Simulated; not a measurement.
Run report: CH₈Si₂, geometry relaxation (part 1 of 2)

System: CH₈Si₂.
Method: RHF/def2-SVP.

The input holds or restrains some coordinates. It belongs to a series of runs on one base structure; here: pulled along the bonds that form and break, towards end B. Figures and captions count atoms from 1; the log counts them from 0 in places.

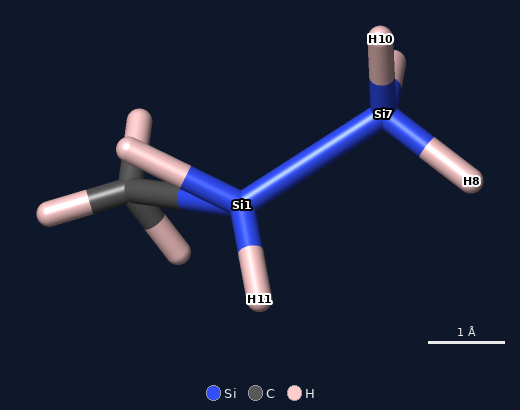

The structure as given in the input (stick view, seen at a tilt; atoms are numbered from 1 in the order of the input).

## The input
```yaml
crystal:
  periodic: [false, false, false]
  atoms:
    - { symbol: Si, position_ang: [0.0, 0.0, 0.0] }
    - { symbol: C, position_ang: [1.1598, 0.0, 1.7145] }
    - { symbol: H, position_ang: [0.1602, -0.3092, 2.085] }
    - { symbol: H, position_ang: [1.9274, -0.7111, 2.085] }
    - { symbol: H, position_ang: [1.3918, 1.0203, 2.085] }
    - { symbol: H, position_ang: [1.6388, 0.0, 0.265] }
    - { symbol: Si, position_ang: [-1.0456, 1.8115, -0.7393] }
    - { symbol: H, position_ang: [-2.4302, 1.478, -1.0607] }
    - { symbol: H, position_ang: [-1.0215, 2.8436, 0.2931] }
    - { symbol: H, position_ang: [-0.3743, 2.3069, -1.9374] }
    - { symbol: H, position_ang: [-0.6877, -1.1914, -0.4862] }
basis:
  gaussian: { orbitals: def2-SVP }
hamiltonian:
  xc: hf
relax:
  f_tol: 0.15
  max_steps: 25
  restrain:
    - { distance: [1, 5], at: 1.11, k: 30.0 }
    - { distance: [0, 1], at: 3.07, k: 30.0 }
    - { distance: [0, 5], at: 2.66, k: 30.0 }
output:
  orbitals: {}
```

Hardware: 1 thread of Arm Neoverse V1, 24 GiB of memory available, shared host.

Command:
```bash
dft run input.yaml --threads 1 --pin off --max-ram 2048MiB --backend cpu --events-out ev --progress --plain --runs-dir out
```

## Log
```
The last accepted step is kept in [file] (removed where the run ends without a failure and the disk answers)
Engine: dft, aarch64-unknown-linux-gnu
Functional definition: HF
  exchange = exact_x
  correlation = 0
950 factors; integrals over basis functions are off by at most 4.9e-4 eV
mean field evaluation 1: about -16868.7794 eV, gradient 2.1e1 eV
mean field evaluation 2: about -16868.8036 eV, gradient 2.1e1 eV
mean field evaluation 4: about -16870.5681 eV, gradient 3.2e0 eV
mean field evaluation 8: about -16870.6279 eV, gradient 3.2e-3 eV
mean field -16870.62789865 eV, -619.9841399531 hartree, gradient 2.7e-5 eV, S^2 0.000000; 0 other end points of the search recorded, 0 dependent functions left out
the calculation of the forces begins
reference -16870.62789865 eV, -619.9841399531 hartree; 21, 21 occupied and 69, 69 virtual orbitals, 950 factors
relax step   1: F+E_penalty+E_count = -16870.62789865 eV  Δ(F+E_penalty+E_count) = +0.000e0 eV  max|allowed force component| = 3.713e0 eV/Å  E_restraint = 32.60248092 eV  max|allowed force component, restraints' pulls added| = 4.271e1 eV/Å  Δτ_max = 0.0000 Å  (33 SCF iters, accepted)
  distance C 1 - H 5 = 1.5266 Å
  distance Si 0 - C 1 = 2.0699 Å
  distance Si 0 - H 5 = 1.6601 Å
these checks for a lower state are left out or cut short: starts, cluster_reference, orbital_swaps, neighbouring_geometries, increment
950 factors; integrals over basis functions are off by at most 4.8e-4 eV
mean field evaluation 16: about -16869.7307 eV, gradient 9.6e-5 eV
mean field -16869.73068556 eV, -619.9511679803 hartree, gradient 1.6e-5 eV, S^2 0.000000; 0 other end points of the search recorded, 0 dependent functions left out
[... from here on the field's lines of each further geometry are left out, up to the last ...]
relax step   2: F+E_penalty+E_count = -16869.73068556 eV  Δ(F+E_penalty+E_count) = +8.972e-1 eV  max|allowed force component| = 4.133e0 eV/Å  E_restraint = 18.49821629 eV  max|allowed force component, restraints' pulls added| = 3.010e1 eV/Å  Δτ_max = 0.1949 Å  (42 SCF iters, accepted)
relax step   3: F+E_penalty+E_count = -16869.19601168 eV  Δ(F+E_penalty+E_count) = +5.347e-1 eV  max|allowed force component| = 3.987e0 eV/Å  E_restraint = 8.04547321 eV  max|allowed force component, restraints' pulls added| = 1.903e1 eV/Å  Δτ_max = 0.1949 Å  (38 SCF iters, accepted)
relax step   4: F+E_penalty+E_count = -16869.57500284 eV  Δ(F+E_penalty+E_count) = -3.790e-1 eV  max|allowed force component| = 3.838e0 eV/Å  E_restraint = 1.80403930 eV  max|allowed force component, restraints' pulls added| = 8.009e0 eV/Å  Δτ_max = 0.1948 Å  (50 SCF iters, accepted)
relax step   5: F+E_penalty+E_count = -16870.83889776 eV  Δ(F+E_penalty+E_count) = -1.264e0 eV  max|allowed force component| = 1.699e0 eV/Å  E_restraint = 0.05557214 eV  max|allowed force component, restraints' pulls added| = 2.085e0 eV/Å  Δτ_max = 0.1946 Å  (37 SCF iters, accepted)
relax step   6: F+E_penalty+E_count = -16871.87288005 eV  Δ(F+E_penalty+E_count) = -1.034e0 eV  max|allowed force component| = 2.176e0 eV/Å  E_restraint = 0.01821718 eV  max|allowed force component, restraints' pulls added| = 3.108e0 eV/Å  Δτ_max = 0.1948 Å  (41 SCF iters, accepted)
relax step   7: F+E_penalty+E_count = -16872.66598567 eV  Δ(F+E_penalty+E_count) = -7.931e-1 eV  max|allowed force component| = 2.567e0 eV/Å  E_restraint = 0.09450698 eV  max|allowed force component, restraints' pulls added| = 3.062e0 eV/Å  Δτ_max = 0.1951 Å  (36 SCF iters, accepted)
relax step   8: F+E_penalty+E_count = -16873.16050994 eV  Δ(F+E_penalty+E_count) = -4.945e-1 eV  max|allowed force component| = 2.380e0 eV/Å  E_restraint = 0.07458942 eV  max|allowed force component, restraints' pulls added| = 2.197e0 eV/Å  Δτ_max = 0.1949 Å  (34 SCF iters, accepted)
relax step   9: F+E_penalty+E_count = -16873.48149295 eV  Δ(F+E_penalty+E_count) = -3.210e-1 eV  max|allowed force component| = 1.435e0 eV/Å  E_restraint = 0.02990104 eV  max|allowed force component, restraints' pulls added| = 1.308e0 eV/Å  Δτ_max = 0.2000 Å  (33 SCF iters, accepted)
relax step  10: F+E_penalty+E_count = -16873.64967508 eV  Δ(F+E_penalty+E_count) = -1.682e-1 eV  max|allowed force component| = 6.435e-1 eV/Å  E_restraint = 0.01316324 eV  max|allowed force component, restraints' pulls added| = 9.589e-1 eV/Å  Δτ_max = 0.1999 Å  (33 SCF iters, accepted)
relax step  11: F+E_penalty+E_count = -16873.70838550 eV  Δ(F+E_penalty+E_count) = -5.871e-2 eV  max|allowed force component| = 3.931e-1 eV/Å  E_restraint = 0.00270843 eV  max|allowed force component, restraints' pulls added| = 3.140e-1 eV/Å  Δτ_max = 0.1997 Å  (32 SCF iters, accepted)
the calculation of the forces begins
reference -16873.72962959 eV, -620.0981264627 hartree; 21, 21 occupied and 69, 69 virtual orbitals, 950 factors
relax step  12: F+E_penalty+E_count = -16873.72962959 eV  Δ(F+E_penalty+E_count) = -2.124e-2 eV  max|allowed force component| = 3.076e-1 eV/Å  E_restraint = 0.00295291 eV  max|allowed force component, restraints' pulls added| = 9.659e-2 eV/Å  Δτ_max = 0.1681 Å  (33 SCF iters, accepted)
  distance C 1 - H 5 = 1.1000 Å
  distance Si 0 - C 1 = 3.0798 Å
  distance Si 0 - H 5 = 2.6612 Å
950 factors; integrals over basis functions are off by at most 6.8e-4 eV
mean field evaluation 96: about -16873.6993 eV, gradient 2.3e0 eV
```

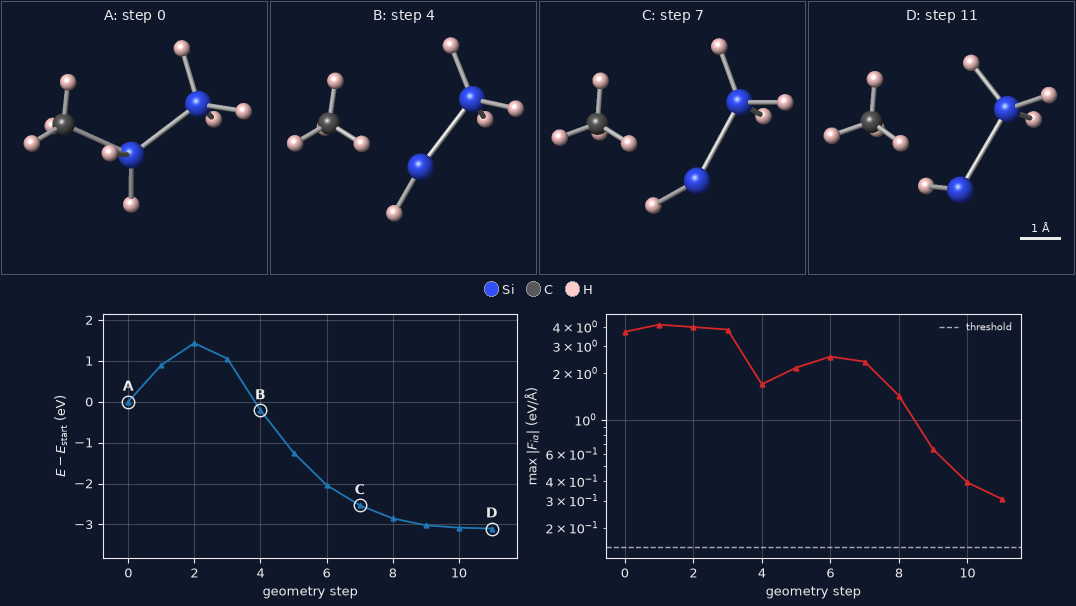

Frames of the restrained relaxation (ball-and-stick view, seen at a tilt) above the curves, on which the letters mark them (the first geometry is step 0 here and step 1 in the log).

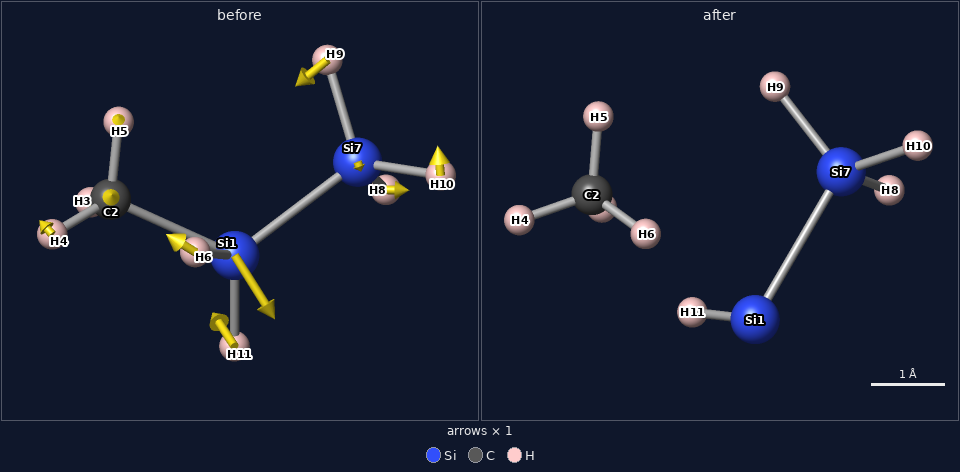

Before (left) and after (right) the restrained relaxation, at one scale (ball-and-stick view, seen at a tilt). The yellow arrows give the displacements, at true length. After 11 geometry steps the energy has fallen by 3.102 eV. The largest force component goes from 3.7 to 0.31 eV/Å. The atom that moves furthest after the best rigid fit is Si1 (1.04 Å). By element the largest moves are Si 1.04 Å, H 0.80 Å, C 0.27 Å. Distances before and after: Si1–C2 2.070 → 3.080 Å, Si1–H6 1.660 → 2.661 Å, C2–H6 1.527 → 1.100 Å, Si1–Si7 2.218 → 2.418 Å. New bonds form: C2–H6 (1.53 → 1.10 Å). Bonds break: Si1–C2 (2.07 → 3.08 Å), Si1–H6 (1.66 → 2.66 Å). Among the angles that change: Si7–Si1–H11 109.5° → 91.1°, Si1–Si7–H9 109.5° → 112.7°, Si1–Si7–H10 109.5° → 112.4°. (Atoms are counted from 1 in the order of the input.)

```
mean field -16873.72962959 eV, -620.0981264627 hartree, gradient 1.0e-5 eV, S^2 0.000000; 1 other end points of the search recorded, 0 dependent functions left out
the calculation of the forces begins
reference -16873.72962959 eV, -620.0981264627 hartree; 21, 21 occupied and 69, 69 virtual orbitals, 950 factors
Total energy: -16873.72962959 eV, -620.0981264627 hartree
Atom 0 at    -0.168881    -0.504543    -0.902231 Å, force    -0.174048    -0.089354    -0.170544 eV/Å
Atom 1 at     1.418046     0.081094     1.671460 Å, force     0.244516     0.003493    -0.042134 eV/Å
Atom 2 at     0.353563    -0.153540     1.629471 Å, force     0.013039     0.006290    -0.013533 eV/Å
Atom 3 at     1.901270    -0.660201     2.307853 Å, force     0.015801     0.040058    -0.019985 eV/Å
Atom 4 at     1.535483     1.076856     2.097618 Å, force     0.023458    -0.021437    -0.015323 eV/Å
Atom 5 at     1.896573     0.050300     0.681441 Å, force    -0.142830     0.035493     0.307606 eV/Å
Atom 6 at    -1.078424     1.734348    -0.817165 Å, force    -0.010603     0.004133    -0.009931 eV/Å
Atom 7 at    -2.482385     1.650665    -1.309931 Å, force     0.028557     0.031771    -0.025549 eV/Å
Atom 8 at    -1.102285     2.291255     0.560399 Å, force     0.000333    -0.002230     0.009448 eV/Å
Atom 9 at    -0.333473     2.682165    -1.684851 Å, force    -0.018720     0.011385     0.006083 eV/Å
Atom 10 at    -1.220789    -0.999798     0.069937 Å, force     0.020498    -0.019601    -0.026139 eV/Å
Dipole moment:     0.071001    -0.012678     0.184872 e Å
```

## Trajectory as extended XYZ (Å, eV, eV/Å), 12 frames, from step=1 to step=12
```
11
Properties=species:S:1:pos:R:3:forces:R:3 step=1 energy=-16870.62790
Si    0.0000    0.0000    0.0000    3.7133  -0.6417  -1.0925
C     1.1598    0.0000    1.7145   -2.5005  -0.0086   2.8945
H     0.1602   -0.3092    2.0850    1.4398   0.1109   1.7146
H     1.9274   -0.7111    2.0850   -0.5253   0.2556  -1.1572
H     1.3918    1.0203    2.0850   -0.3723  -0.6457  -0.5096
H     1.6388    0.0000    0.2650   -1.6262  -0.0985  -2.2870
Si   -1.0456    1.8115   -0.7393    0.1162   1.1023   0.0720
H    -2.4302    1.4780   -1.0607   -0.4336  -0.1947  -0.1090
H    -1.0215    2.8436    0.2931   -0.0932   0.5664   0.2468
H    -0.3743    2.3069   -1.9374    0.0221   0.3372  -0.4319
H    -0.6877   -1.1914   -0.4862    0.2597  -0.7832   0.6592
11
Properties=species:S:1:pos:R:3:forces:R:3 step=2 energy=-16869.73069
Si   -0.1542    0.0001   -0.1192    4.1327  -0.4277   0.6195
C     1.2161    0.0002    1.7564   -2.3452   0.1979  -0.5821
H     0.1767   -0.3070    2.0940    1.8790   0.2675   0.1197
H     1.9341   -0.7162    2.0834    0.6207  -0.5107  -0.0293
H     1.3934    1.0214    2.0854    0.1269  -0.1206  -0.1155
H     1.7286   -0.0005    0.3430   -3.0240  -0.0572   0.6898
Si   -1.0513    1.8258   -0.7434   -0.3388   1.9683  -0.3859
H    -2.4332    1.4770   -1.0615   -0.4834  -0.0914  -0.2121
H    -1.0221    2.8478    0.2951   -0.0385   0.5981   0.2855
H    -0.3740    2.3095   -1.9406   -0.0560   0.6253  -0.4874
H    -0.6954   -1.2095   -0.4885   -0.4733  -2.4497   0.0978
11
Properties=species:S:1:pos:R:3:forces:R:3 step=3 energy=-16869.19601
Si   -0.3070   -0.0013   -0.2401    3.2011  -0.4410   1.1317
C     1.2931    0.0023    1.7709   -2.7485   0.6724  -3.3283
H     0.1981   -0.3029    2.0826    2.3641   0.3962  -1.1556
H     1.9470   -0.7246    2.0898    1.7587  -1.4461   1.3153
H     1.3986    1.0230    2.0861    0.6139   0.2684   0.3547
H     1.7836   -0.0007    0.4658   -2.8958   0.0329   2.8219
Si   -1.0572    1.8457   -0.7493   -0.8395   2.9517  -0.5970
H    -2.4370    1.4772   -1.0636   -0.5102   0.0258  -0.3684
H    -1.0220    2.8528    0.2977   -0.0063   0.6490   0.3429
H    -0.3750    2.3162   -1.9448   -0.0393   0.8773  -0.5180
H    -0.7034   -1.2391   -0.4910   -0.8982  -3.9865   0.0009
```

Run time: the run behind this (11 atoms in its input) took 19 s (wall time) on one thread of Arm Neoverse V1. The machine was shared, and the program was a development build.
